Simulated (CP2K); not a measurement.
# Core excitations of nitryl fluoride at the O K edge

The O K edge of one free molecule of nitryl fluoride (NO₂F), computed by linear-response time-dependent DFT in CP2K (PBE with 45 % exact exchange, aug-cc-pVTZ basis) at a relaxed geometry; the core level is corrected by the GW2X method. Each line is drawn as a Gaussian of 0.6 eV full width. Dashed lines mark the ionisation thresholds.

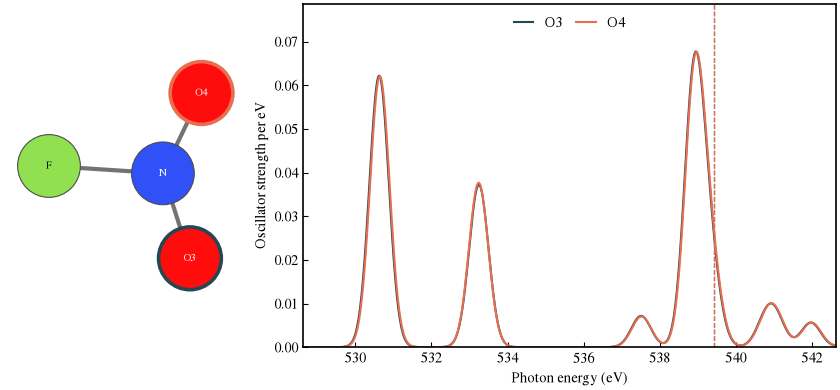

The first maxima lie at 530.6 eV for O3 (bonded to N at 1.193 Å) and 530.6 eV for O4 (bonded to N at 1.193 Å). Their ionisation energies agree to within 0.1 eV. Measured lines are widened by vibrations, which aren't included, and lines and thresholds may lie up to about 3 eV away. Past the threshold the finite basis replaces the continuum by separate lines, which shouldn't be read one by one.

Run time: 27 s on 2 threads of AMD EPYC 9R14 (Zen 4), shared host (CP2K, core-level spectrum, PBEh(45%), all-electron, FNO2, 4 atoms, basis aug-cc-pVTZ).
